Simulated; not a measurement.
# Cu2W: one candidate of a structure search, part 2 of 3

Where does this trial cell of Cu2W go when cell and atoms are let free?

DFT PBE, scalar-relativistic, plane waves, PAW. The steps go on from the part before.

## 3. Rough relaxation on the coarse mesh

Edit input.yaml of step 2 so:

```diff
@@ -22 +22,6 @@
   eigenvalues: true
+relax:
+  adjacent_minimum: "off"
+  f_tol: 0.04
+  max_steps: 70
+  cell: { stress_tol: 0.4 }
```

Command:

```sh
$ dft run input.yaml --threads 1 --pin off --max-ram 2560MiB --backend cpu --events-out ev --progress --plain --runs-dir out
```

The log of the run:

```text
Warning: RAYON_NUM_THREADS=1 ignored (pool sized by the plan → 1); use --threads N
Engine: dft, aarch64-unknown-linux-gnu
[... 4 set-up lines as earlier in the session ...]
  parameter kappa = 0.804
  parameter beta = 0.06672455060314922
  exchange = pbe_x(kappa = kappa, mu = beta*pi^2/3)
  correlation = pbe_c(beta = beta)
Crystal: 3 atoms, lattice volume = 45.304 Å³
Basis set: ecut = 420 eV, 877 PW (Γ), exchange–correlation on 50×50×54 points (8 copies of the dense FFT grid, shifted against one another)
Bands: 32, of which v1, the nominal top of the filled ones, is band 26 counted from 1 (25 counted from 0)
[... 2 set-up lines as earlier in the session ...]
k-points: 24 of 144
Non-local potential: Cu, projectors of the file, l = 0: 3, l = 1: 2, l = 2: 3, l = 3: 1
Non-local potential: W, projectors of the file, l = 0: 3, l = 1: 2, l = 2: 2, l = 3: 1
PAW form: soft (Blöchl's): semilocal exchange-correlation on the pseudo side does not see the compensation charge
PAW one-centre angular grid: Cu, 590 points (default); XC on 64 Gauss nodes
PAW one-centre angular grid: W, 590 points (default); XC on 64 Gauss nodes
Initial density: superposition of atomic densities (neutral atoms: chi_scale 0, normalization atom), corrected by the library's trained network
Initial wavefunctions: pseudopotential atomic-orbital guess
Functional: x = pbe(κ = 0.804, μ = 0.2195149727645171), c = pbe(β = 0.06672455060314922)
SCF iter   1: F=—  HF=-23624.021779 eV  |F-HF|=—  |Δ(HF+E_count)|=         —  Δρ=1.73e-2  dr2=9.88e-2  ethr=1.77e-3  ⟨swp⟩=5.7  Hψ=3071  notcnv=0
preconditioner: auto → LDOS  [metal: Δε(μ)=0.070 eV  Ē_g=8.787 eV  σ=0.100 eV  W_gap=0.38  n_scr=20 (ndim 8)  ℏωp=29.2 eV  f_vac=0.104  D(μ)=2.84/eV (n_scr^D=22)  β→1.0]
SCF iter   2: F=—  HF=-23624.023735 eV  |F-HF|=—  |Δ(HF+E_count)|=   1.96e-3  Δρ=1.39e-2  dr2=7.00e-2  ethr=1.90e-4  ⟨swp⟩=2.0  Hψ=1443  notcnv=0  defer=29
SCF iter   3: F=—  HF=-23624.009081 eV  |F-HF|=—  |Δ(HF+E_count)|=   1.47e-2  Δρ=5.63e-3  dr2=8.98e-3  ethr=1.35e-4  ⟨swp⟩=2.0  Hψ=1189  notcnv=0  defer=29
SCF iter   4: F=—  HF=-23624.007316 eV  |F-HF|=—  |Δ(HF+E_count)|=   1.76e-3  Δρ=4.58e-3  dr2=8.23e-3  ethr=1.73e-5  ⟨swp⟩=2.1  Hψ=1314  notcnv=0  defer=28
SCF iter   5: F=—  HF=-23624.006613 eV  |F-HF|=—  |Δ(HF+E_count)|=   7.03e-4  Δρ=3.14e-3  dr2=3.39e-3  ethr=1.58e-5  ⟨swp⟩=1.0  Hψ=794  notcnv=0  defer=27
SCF iter   6: F=—  HF=-23624.006113 eV  |F-HF|=—  |Δ(HF+E_count)|=   4.99e-4  Δρ=8.85e-4  dr2=2.68e-4  ethr=6.52e-6  ⟨swp⟩=1.7  Hψ=893  notcnv=0  defer=26
SCF iter   7: F=—  HF=-23624.006074 eV  |F-HF|=—  |Δ(HF+E_count)|=   3.94e-5  Δρ=1.29e-4  dr2=5.71e-6  ethr=5.16e-7  ⟨swp⟩=2.2  Hψ=1027  notcnv=0  defer=26
SCF iter   8: F=—  HF=-23624.006081 eV  |F-HF|=—  |Δ(HF+E_count)|=   7.35e-6  Δρ=2.98e-5  dr2=3.43e-7  ethr=1.10e-8  ⟨swp⟩=2.1  Hψ=1061  notcnv=0  defer=26
SCF iter   9: F=-23624.006081 eV  HF=-23624.006081 eV  |F-HF|=6.75e-9  |Δ(HF+E_count)|=   2.32e-8  Δρ=4.88e-6  dr2=8.88e-9  ethr=1.92e-10  ⟨swp⟩=9.4  Hψ=3415  notcnv=0
SCF 1 converged in 9 iterations: F = -23624.006081 eV  dr2 = 8.88e-9
relax step   1: F+E_penalty+E_count = -23624.00608126 eV  Δ(F+E_penalty+E_count) = +0.000e0 eV  max|allowed force component| = 3.386e0 eV/Å  Δτ_max = 0.0000 Å  P = +103.352 GPa  Ω = 45.304 Å³  (9 SCF iters, dr2 threshold 1.00e-7 eV, accepted)
Crystal: 3 atoms, lattice volume = 49.705 Å³
Basis set: ecut = 420 eV, 961 PW (Γ), exchange–correlation on 50×50×54 points (8 copies of the dense FFT grid, shifted against one another)
Initial density: handed on by an earlier stage of this run
Initial wavefunctions: those handed on with the density
iter 1 solved again at ethr=1.20e-3 eV; its pass at ethr=3.10e-3 eV (dr2=6.23e-1 eV) is discarded
SCF iter   1: F=—  HF=-23627.579155 eV  |F-HF|=—  |Δ(HF+E_count)|=         —  Δρ=3.50e-2  dr2=6.22e-1  ethr=1.20e-3  ⟨swp⟩=1.0  Hψ=4159  notcnv=0
preconditioner: auto → LDOS  [metal: Δε(μ)=0.030 eV  Ē_g=8.081 eV  σ=0.100 eV  W_gap=0.17  n_scr=20 (ndim 8)  ℏωp=27.9 eV  f_vac=0.106  D(μ)=2.92/eV (n_scr^D=22)  β→1.0]
SCF iter   2: F=—  HF=-23627.574769 eV  |F-HF|=—  |Δ(HF+E_count)|=   4.39e-3  Δρ=4.18e-2  dr2=4.54e-1  ethr=1.20e-3  ⟨swp⟩=2.8  Hψ=1287  notcnv=0
SCF iter   3: F=—  HF=-23627.480438 eV  |F-HF|=—  |Δ(HF+E_count)|=   9.43e-2  Δρ=6.42e-3  dr2=1.81e-2  ethr=8.73e-4  ⟨swp⟩=2.0  Hψ=1368  notcnv=0  defer=29
SCF iter   4: F=—  HF=-23627.479372 eV  |F-HF|=—  |Δ(HF+E_count)|=   1.07e-3  Δρ=2.78e-3  dr2=2.13e-3  ethr=3.48e-5  ⟨swp⟩=2.1  Hψ=1075  notcnv=0  defer=29
SCF iter   5: F=—  HF=-23627.479577 eV  |F-HF|=—  |Δ(HF+E_count)|=   2.05e-4  Δρ=1.36e-3  dr2=5.64e-4  ethr=4.10e-6  ⟨swp⟩=2.0  Hψ=866  notcnv=0  defer=29
SCF iter   6: F=—  HF=-23627.479483 eV  |F-HF|=—  |Δ(HF+E_count)|=   9.35e-5  Δρ=1.51e-4  dr2=1.31e-5  ethr=1.09e-6  ⟨swp⟩=2.0  Hψ=1004  notcnv=0  defer=29
SCF iter   7: F=—  HF=-23627.479514 eV  |F-HF|=—  |Δ(HF+E_count)|=   3.05e-5  Δρ=2.94e-5  dr2=4.21e-7  ethr=2.51e-8  ⟨swp⟩=2.0  Hψ=1108  notcnv=0  defer=29
SCF iter   8: F=-23627.479514 eV  HF=-23627.479514 eV  |F-HF|=5.68e-8  |Δ(HF+E_count)|=   1.92e-7  Δρ=1.62e-5  dr2=8.15e-8  ethr=5.77e-10  ⟨swp⟩=9.6  Hψ=3608  notcnv=0
SCF 2 converged in 8 iterations: F = -23627.479514 eV  dr2 = 8.15e-8
relax step   2: F+E_penalty+E_count = -23627.47951385 eV  Δ(F+E_penalty+E_count) = -3.473e0 eV  max|allowed force component| = 1.989e0 eV/Å  Δτ_max = 0.0266 Å  P = +52.677 GPa  Ω = 49.705 Å³  energy of the carried Pulay correction = -2.529e-3 eV  (8 SCF iters, dr2 threshold 3.00e-7 eV, accepted)
Crystal: 3 atoms, lattice volume = 52.649 Å³
Basis set: ecut = 420 eV, 1021 PW (Γ), exchange–correlation on 50×50×54 points (8 copies of the dense FFT grid, shifted against one another)
iter 1 solved again at ethr=9.52e-4 eV; its pass at ethr=3.10e-3 eV (dr2=4.95e-1 eV) is discarded
SCF iter   1: F=—  HF=-23629.509246 eV  |F-HF|=—  |Δ(HF+E_count)|=         —  Δρ=3.21e-2  dr2=4.92e-1  ethr=9.52e-4  ⟨swp⟩=1.0  Hψ=4415  notcnv=0
preconditioner: auto → LDOS  [metal: Δε(μ)=0.022 eV  Ē_g=7.224 eV  σ=0.100 eV  W_gap=0.12  n_scr=20 (ndim 8)  ℏωp=27.1 eV  f_vac=0.053  D(μ)=2.52/eV (n_scr^D=20)  β→1.0]
SCF iter   2: F=—  HF=-23629.508097 eV  |F-HF|=—  |Δ(HF+E_count)|=   1.15e-3  Δρ=3.76e-2  dr2=4.04e-1  ethr=9.46e-4  ⟨swp⟩=3.0  Hψ=1336  notcnv=0
SCF iter   3: F=—  HF=-23629.428096 eV  |F-HF|=—  |Δ(HF+E_count)|=   8.00e-2  Δρ=4.78e-3  dr2=1.65e-2  ethr=7.77e-4  ⟨swp⟩=2.0  Hψ=1393  notcnv=0  defer=28
SCF iter   4: F=—  HF=-23629.426914 eV  |F-HF|=—  |Δ(HF+E_count)|=   1.18e-3  Δρ=1.71e-3  dr2=1.19e-3  ethr=3.18e-5  ⟨swp⟩=1.9  Hψ=889  notcnv=0  defer=28
SCF iter   5: F=—  HF=-23629.427189 eV  |F-HF|=—  |Δ(HF+E_count)|=   2.75e-4  Δρ=1.05e-3  dr2=3.50e-4  ethr=2.29e-6  ⟨swp⟩=2.0  Hψ=1079  notcnv=0  defer=28
SCF iter   6: F=—  HF=-23629.427145 eV  |F-HF|=—  |Δ(HF+E_count)|=   4.40e-5  Δρ=1.18e-4  dr2=1.14e-5  ethr=6.73e-7  ⟨swp⟩=2.0  Hψ=1007  notcnv=0  defer=28
SCF iter   7: F=—  HF=-23629.427122 eV  |F-HF|=—  |Δ(HF+E_count)|=   2.26e-5  Δρ=3.53e-5  dr2=5.05e-7  ethr=2.20e-8  ⟨swp⟩=2.0  Hψ=1305  notcnv=0  defer=28
SCF iter   8: F=-23629.427122 eV  HF=-23629.427122 eV  |F-HF|=1.40e-8  |Δ(HF+E_count)|=   3.26e-7  Δρ=1.00e-5  dr2=2.91e-8  ethr=5.77e-10  ⟨swp⟩=9.6  Hψ=3731  notcnv=0
SCF 3 converged in 8 iterations: F = -23629.427122 eV  dr2 = 2.91e-8
relax step   3: F+E_penalty+E_count = -23629.42712231 eV  Δ(F+E_penalty+E_count) = -1.948e0 eV  max|allowed force component| = 1.250e0 eV/Å  Δτ_max = 0.0508 Å  P = +21.248 GPa  Ω = 52.649 Å³  energy of the carried Pulay correction = -4.094e-3 eV  (8 SCF iters, dr2 threshold 3.00e-7 eV, accepted)
[... from here on, the SCF cycles and remarks between the steps are left out ...]
relax step   4: F+E_penalty+E_count = -23630.30617392 eV  Δ(F+E_penalty+E_count) = -8.791e-1 eV  max|allowed force component| = 8.466e-1 eV/Å  Δτ_max = 0.0667 Å  P = +6.436 GPa  Ω = 52.837 Å³  energy of the carried Pulay correction = -4.190e-3 eV  (8 SCF iters, dr2 threshold 3.00e-7 eV, accepted)
relax step   5: F+E_penalty+E_count = -23630.85198077 eV  Δ(F+E_penalty+E_count) = -5.458e-1 eV  max|allowed force component| = 7.394e-1 eV/Å  Δτ_max = 0.0499 Å  P = -0.337 GPa  Ω = 51.549 Å³  energy of the carried Pulay correction = -3.520e-3 eV  (7 SCF iters, dr2 threshold 3.00e-7 eV, accepted)
relax step   6: F+E_penalty+E_count = -23631.36182720 eV  Δ(F+E_penalty+E_count) = -5.098e-1 eV  max|allowed force component| = 7.805e-1 eV/Å  Δτ_max = 0.0435 Å  P = -3.674 GPa  Ω = 49.541 Å³  energy of the carried Pulay correction = -2.438e-3 eV  (7 SCF iters, dr2 threshold 3.00e-7 eV, accepted)
relax step   7: F+E_penalty+E_count = -23631.90363009 eV  Δ(F+E_penalty+E_count) = -5.418e-1 eV  max|allowed force component| = 8.566e-1 eV/Å  Δτ_max = 0.0705 Å  P = -6.072 GPa  Ω = 47.343 Å³  energy of the carried Pulay correction = -1.201e-3 eV  (7 SCF iters, dr2 threshold 3.00e-7 eV, accepted)
relax step   8: F+E_penalty+E_count = -23632.32378119 eV  Δ(F+E_penalty+E_count) = -4.202e-1 eV  max|allowed force component| = 1.099e0 eV/Å  Δτ_max = 0.0670 Å  P = -3.394 GPa  Ω = 44.625 Å³  energy of the carried Pulay correction = +4.117e-4 eV  (7 SCF iters, dr2 threshold 3.00e-7 eV, accepted)
relax step   9: F+E_penalty+E_count = -23632.73074020 eV  Δ(F+E_penalty+E_count) = -4.070e-1 eV  max|allowed force component| = 1.408e0 eV/Å  Δτ_max = 0.2000 Å  P = +0.367 GPa  Ω = 42.462 Å³  energy of the carried Pulay correction = +1.767e-3 eV  (6 SCF iters, dr2 threshold 3.00e-7 eV, accepted)
relax step  10: F+E_penalty+E_count = -23633.07975015 eV  Δ(F+E_penalty+E_count) = -3.490e-1 eV  max|allowed force component| = 1.418e0 eV/Å  Δτ_max = 0.1951 Å  P = +5.120 GPa  Ω = 40.441 Å³  energy of the carried Pulay correction = +3.096e-3 eV  (6 SCF iters, dr2 threshold 3.00e-7 eV, accepted)
relax step  11: F+E_penalty+E_count = -23633.45649350 eV  Δ(F+E_penalty+E_count) = -3.767e-1 eV  max|allowed force component| = 1.104e0 eV/Å  Δτ_max = 0.1955 Å  P = -1.396 GPa  Ω = 40.919 Å³  energy of the carried Pulay correction = +2.775e-3 eV  (6 SCF iters, dr2 threshold 3.00e-7 eV, accepted)
relax step  12: F+E_penalty+E_count = -23633.70556605 eV  Δ(F+E_penalty+E_count) = -2.491e-1 eV  max|allowed force component| = 6.902e-1 eV/Å  Δτ_max = 0.1946 Å  P = +0.126 GPa  Ω = 40.065 Å³  energy of the carried Pulay correction = +3.349e-3 eV  (6 SCF iters, dr2 threshold 3.00e-7 eV, accepted)
relax step  13: F+E_penalty+E_count = -23633.82438722 eV  Δ(F+E_penalty+E_count) = -1.188e-1 eV  max|allowed force component| = 2.151e-1 eV/Å  Δτ_max = 0.1950 Å  P = +1.216 GPa  Ω = 39.597 Å³  energy of the carried Pulay correction = +3.669e-3 eV  (6 SCF iters, dr2 threshold 3.00e-7 eV, accepted)
relax step  14: F+E_penalty+E_count = -23633.84003695 eV  Δ(F+E_penalty+E_count) = -1.565e-2 eV  max|allowed force component| = 4.328e-2 eV/Å  Δτ_max = 0.1488 Å  P = -0.913 GPa  Ω = 39.904 Å³  energy of the carried Pulay correction = +3.459e-3 eV  (7 SCF iters, dr2 threshold 3.00e-7 eV, accepted)
relax step  15: F+E_penalty+E_count = -23633.84199976 eV  Δ(F+E_penalty+E_count) = -1.963e-3 eV  max|allowed force component| = 3.739e-3 eV/Å  Δτ_max = 0.0352 Å  P = -0.066 GPa  Ω = 39.761 Å³  energy of the carried Pulay correction = +3.556e-3 eV  (6 SCF iters, dr2 threshold 3.00e-7 eV, accepted)
relax step  16: F+E_penalty+E_count = -23633.86676534 eV  Δ(F+E_penalty+E_count) = -2.477e-2 eV  max|allowed force component| = 7.765e-3 eV/Å  Δτ_max = 0.0000 Å  P = +1.184 GPa  Ω = 39.761 Å³  stress off target by 1.79e0 GPa  SCF on the basis re-selected at this cell (its energy is not comparable with the rows above)  (6 SCF iters)
relax step  17: F+E_penalty+E_count = -23633.86707315 eV  Δ(F+E_penalty+E_count) = -3.078e-4 eV  max|allowed force component| = 3.015e-2 eV/Å  Δτ_max = 0.0125 Å  P = -1.170 GPa  Ω = 40.241 Å³  energy of the carried Pulay correction = -2.810e-4 eV  (6 SCF iters, dr2 threshold 3.00e-7 eV, accepted)
relax step  18: F+E_penalty+E_count = -23633.86823967 eV  Δ(F+E_penalty+E_count) = -1.167e-3 eV  max|allowed force component| = 4.926e-4 eV/Å  Δτ_max = 0.0224 Å  P = +0.309 GPa  Ω = 39.954 Å³  energy of the carried Pulay correction = -1.274e-4 eV  (6 SCF iters, dr2 threshold 3.00e-7 eV, accepted)
relax step  19: F+E_penalty+E_count = -23633.86849220 eV  Δ(F+E_penalty+E_count) = -2.525e-4 eV  max|allowed force component| = 1.633e-3 eV/Å  Δτ_max = 0.0027 Å  P = -0.026 GPa  Ω = 40.010 Å³  energy of the carried Pulay correction = -1.532e-4 eV  (6 SCF iters, dr2 threshold 3.00e-7 eV, accepted)
iter 1 solved again at ethr=9.44e-9 eV; its pass at ethr=3.10e-3 eV (dr2=4.91e-6 eV) is discarded
SCF iter   1: F=—  HF=-23633.868582 eV  |F-HF|=—  |Δ(HF+E_count)|=         —  Δρ=2.64e-4  dr2=5.89e-7  ethr=9.44e-9  ⟨swp⟩=4.0  Hψ=5038  notcnv=0
preconditioner: auto → none  [metal: Δε(μ)=0.163 eV  Ē_g=7.804 eV  σ=0.100 eV  W_gap=0.49  n_scr=8 (ndim 8)  ℏωp=31.1 eV  f_vac=0.000  D(μ)=0.87/eV (n_scr^D=6)]
SCF iter   2: F=—  HF=-23633.868618 eV  |F-HF|=—  |Δ(HF+E_count)|=   3.64e-5  Δρ=1.32e-4  dr2=1.51e-7  ethr=1.13e-9  ⟨swp⟩=1.0  Hψ=768  notcnv=0
SCF iter   3: F=—  HF=-23633.868634 eV  |F-HF|=—  |Δ(HF+E_count)|=   1.58e-5  Δρ=7.53e-6  dr2=1.06e-8  ethr=2.91e-10  ⟨swp⟩=1.0  Hψ=768  notcnv=0
iter 4 did not close the SCF: its close was put off for the readings that it lacked (scf_convergence_deferred on its scf_iter line)
SCF iter   4: F=-23633.868634 eV  HF=-23633.868634 eV  |F-HF|=1.16e-10  |Δ(HF+E_count)|=   4.10e-9  Δρ=4.93e-7  dr2=1.83e-11  ethr=2.04e-11  ⟨swp⟩=2.2  Hψ=1234  notcnv=0
iter 5 did not close the SCF: its close was put off for the readings that it lacked (scf_convergence_deferred on its scf_iter line)
SCF iter   5: F=-23633.868634 eV  HF=-23633.868634 eV  |F-HF|=3.64e-12  |Δ(HF+E_count)|=  1.42e-10  Δρ=9.39e-8  dr2=1.26e-12  ethr=1.00e-12  ⟨swp⟩=1.0  Hψ=769  notcnv=0
iter 6 did not close the SCF: its close was put off for the readings that it lacked (scf_convergence_deferred on its scf_iter line)
SCF iter   6: F=-23633.868634 eV  HF=-23633.868634 eV  |F-HF|=7.28e-12  |Δ(HF+E_count)|=  3.64e-12  Δρ=2.12e-8  dr2=1.03e-13  ethr=1.00e-12  ⟨swp⟩=1.0  Hψ=768  notcnv=0
iter 7 did not close the SCF: its close was put off for the readings that it lacked (scf_convergence_deferred on its scf_iter line)
SCF iter   7: F=-23633.868634 eV  HF=-23633.868634 eV  |F-HF|=3.64e-12  |Δ(HF+E_count)|=    0.00e0  Δρ=4.95e-9  dr2=3.13e-15  ethr=1.00e-12  ⟨swp⟩=1.0  Hψ=768  notcnv=0
SCF iter   8: F=-23633.868634 eV  HF=-23633.868634 eV  |F-HF|=3.64e-12  |Δ(HF+E_count)|=    0.00e0  Δρ=4.38e-10  dr2=2.36e-17  ethr=1.00e-12  ⟨swp⟩=1.3  Hψ=1646  notcnv=0
SCF 20 converged in 8 iterations: F = -23633.868634 eV  dr2 = 2.36e-17
relax step  20: F+E_penalty+E_count = -23633.86863392 eV  Δ(F+E_penalty+E_count) = -1.417e-4 eV  max|allowed force component| = 1.632e-3 eV/Å  Δτ_max = 0.0000 Å  P = -0.029 GPa  Ω = 40.010 Å³  stress off target by 5.25e-2 GPa  SCF on the basis re-selected at this cell (its energy is not comparable with the rows above)  (8 SCF iters)
basis re-selected at this cell: Δ(F+E_penalty+E_count) = -1.417e-4 eV, ΔP = -0.003 GPa vs the last step (what re-selecting the basis moved, of the pressure what is left beyond the Pulay correction that the steps carried, after the strain that the cell walked since its last selection, with what the two solves' SCF thresholds leave and, on support functions, any second-order correction that the steps lacked; it is no measure of the basis error at this ecutwfc). This SCF's stress stands 5.25e-2 GPa from its target on what of the cell is left free (relax.cell.stress_tol is 4.00e-1 GPa) and its largest allowed force component is 1.63e-3 eV/Å (relax.f_tol is 4.00e-2 eV/Å): within both
SCF converged after 8 iterations
Free energy (F): -23633.868634 eV
Harris-Foulkes:  -23633.868634 eV  (|F-HF|=3.64e-12)
Internal energy: -23633.864269 eV  (E = F + TS)
E sigma→0 (E₀):  -23633.866451 eV
Entropy (-TS):   -0.004365 eV (-1.455 meV/atom)
Fermi energy:    18.999067 eV
--- Per-component energies (eV) ---
  E_band       = -789.865743
  E_kinetic    = 1046.799157
  E_local      = -9234.073901  (includes V_loc(G=0)·N_el)
  E_nonlocal   = 768.307542
  E_hartree    = 4053.839574
  E_xc         = -446.625567
  E_vxc        = -470.752932  (∫ρ·V_xc dr)
  E_paw        = -11876.926966  (= ΣΔE_a)
  E_vpaw       = -1007.825281  (= ΣTr[D̂ρ^β])
  E_aug_tail   = 0.000523  (compensation charges beyond the density's cutoff)
  E_ewald      = -7945.184631
  E_smearing   = -0.004365  (= −TS)
  E_closure    = 0.000000  (closes the sum)
  Σ components = -23633.868634   (vs F -23633.868634, Δ=0.00e0)
--- Forces (eV/Å), atoms counted from 1 ---
  atom   1  Cu     0.00000000    -0.00000000    -0.00163223
  atom   2  Cu    -0.00000000     0.00000000     0.00163223
  atom   3  W      0.00000000    -0.00000000     0.00000000
  max |Σ_I F_I| component: 4.63e-18 eV/Å
--- Stress (GPa, compression-positive) ---
       -0.052454       0.000000       0.000000
       -0.000000      -0.052454       0.000000
        0.000000       0.000000       0.019081
  P = ⅓ Tr σ = -0.0286 GPa (-0.286 kbar)
--- Band table (eV; the first three rows and the last of 24) ---
  k-point 0: bands = ["-94.3115", "-94.2966", "-55.1827", "-51.7445", "-51.7445", "-51.6746", "-51.6746", "-51.5420", "-51.5319", "-19.5389", "-19.5389", "-18.6310", "9.3688", "14.0744", "14.8888", "14.8888", "15.0408", "15.0408", "15.1424", "15.8591", "15.8591", "15.9904", "15.9904", "16.6626", "16.8007", "16.8007", "21.7736", "21.7736", "23.7958", "24.5253", "24.5253", "27.9713"]
  k-point 1: bands = ["-94.3104", "-94.2956", "-55.1466", "-51.7429", "-51.7429", "-51.6735", "-51.6735", "-51.5575", "-51.5464", "-19.4810", "-19.4810", "-19.1602", "10.8828", "14.3160", "14.3160", "14.7073", "14.7073", "14.7088", "15.2748", "15.2748", "15.9162", "16.0849", "16.0849", "18.3723", "18.3723", "18.6122", "19.5729", "19.5729", "24.3825", "24.8093", "26.9347", "26.9347"]
  k-point 2: bands = ["-94.3093", "-94.2946", "-55.1103", "-51.7414", "-51.7414", "-51.6724", "-51.6724", "-51.5729", "-51.5609", "-19.6568", "-19.4225", "-19.4225", "13.8093", "13.8093", "13.8392", "14.2375", "14.2375", "14.2825", "15.1786", "15.1786", "15.9883", "15.9883", "16.8325", "18.2103", "18.6637", "18.6637", "20.1806", "20.1806", "25.1517", "25.1517", "25.6716", "26.1611"]
  k-point 23: bands = ["-94.3019", "-94.3019", "-55.1098", "-51.7488", "-51.7075", "-51.7075", "-51.6651", "-51.5666", "-51.5666", "-19.6526", "-19.4312", "-19.4312", "13.8443", "13.9387", "13.9387", "14.6293", "15.0328", "15.0328", "15.3306", "15.3306", "15.8951", "16.5168", "17.0860", "17.0860", "17.8370", "17.8370", "20.2571", "21.1705", "22.7864", "22.7864", "25.1386", "25.1386"]
--- Relaxed structure (18 steps of the walk, 18 accepted, 2 SCFs on fresh bases) ---
  F+E_penalty+E_count = -23633.86863392 eV   max|allowed force component| = 1.632e-3 eV/Å   (the final SCF, on the basis selected at the relaxed cell)
  cell:  # Å, volume = 40.0104 Å³
    - [4.146999304827135, -2.236688999327194e-33, 3.2563560431381195e-33]
    - [-2.0734996524135676, 3.5914067474567064, -2.938521502657254e-33]
    - [1.3060067452846548e-33, 2.259038694546432e-33, 2.686425551544064]
  atoms:
    - { symbol: Cu, position: [0.3333333333333333, 0.6666666666666666, 0.06056061581182157] }
    - { symbol: Cu, position: [0.6666666666666666, 0.3333333333333333, 0.9394393841881786] }
    - { symbol: W, position: [-2.547764377078231e-34, 4.951596193236501e-35, 0.5] }
```

It took 81 s on 1 thread of Arm Neoverse N1, shared host; peak memory 0.34 GiB.

Relaxation path:

| step | E - E(step 1) (eV/cell) | largest force component (eV/Å) | pressure (GPa) | volume (Å³) |
| --- | --- | --- | --- | --- |
| 1 | 0.0000 | 3.3860 | 103.35 | 45.30 |
| 2 | -3.4734 | 1.9887 | 52.68 | 49.70 |
| 3 | -5.4210 | 1.2501 | 21.25 | 52.65 |
| 4 | -6.3001 | 0.8466 | 6.44 | 52.84 |
| 5 | -6.8459 | 0.7394 | -0.34 | 51.55 |
| 6 | -7.3557 | 0.7805 | -3.67 | 49.54 |
| 7 | -7.8975 | 0.8566 | -6.07 | 47.34 |
| 8 | -8.3177 | 1.0989 | -3.39 | 44.63 |
| 9 | -8.7247 | 1.4075 | 0.37 | 42.46 |
| 10 | -9.0737 | 1.4182 | 5.12 | 40.44 |
| 11 | -9.4504 | 1.1036 | -1.40 | 40.92 |
| 12 | -9.6995 | 0.6902 | 0.13 | 40.07 |
| 13 | -9.8183 | 0.2151 | 1.22 | 39.60 |
| 14 | -9.8340 | 0.0433 | -0.91 | 39.90 |
| 15 | -9.8359 | 0.0037 | -0.07 | 39.76 |
| 16 | -9.8607 | 0.0078 | 1.18 | 39.76 |
| 17 | -9.8610 | 0.0301 | -1.17 | 40.24 |
| 18 | -9.8622 | 0.0005 | 0.31 | 39.95 |
| 19 | -9.8624 | 0.0016 | -0.03 | 40.01 |
| 20 | -9.8626 | 0.0016 | -0.03 | 40.01 |

Step 1 is the start. Steps 16, 20 each repeat the geometry before them on a plane-wave basis chosen anew, so the energy can jump there without any move.

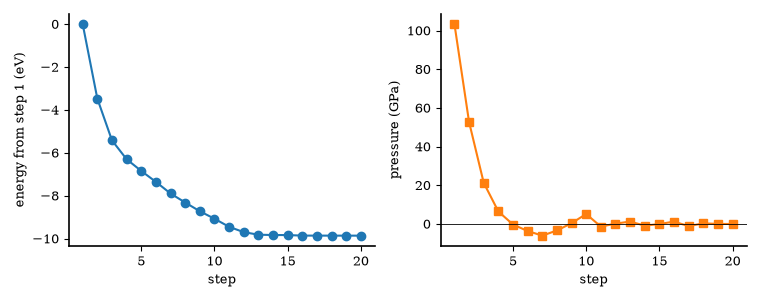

Energy and pressure along the relaxation.

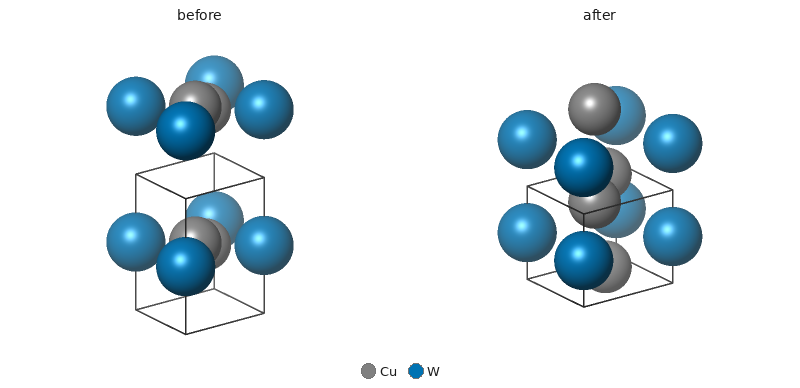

The structure before (left) and after (right) the relaxation, drawn at the same scale.

|  | before | after | change |
| --- | --- | --- | --- |
| a (Å) | 3.653 | 4.147 | +13.5 % |
| b (Å) | 3.653 | 4.147 | +13.5 % |
| c (Å) | 3.920 | 2.686 | -31.5 % |
| volume (Å³/atom) | 15.10 | 13.34 | -11.7 % |
| shortest distance (Å) | 2.123 | 2.416 | +13.8 % |
| space group (0.01 Å) | P-3m1 | P-3m1 | same |

Forces and stress were held to the start's 12 operations: a distortion of lower symmetry was not tested.

(Continued in part 3 of 3.)
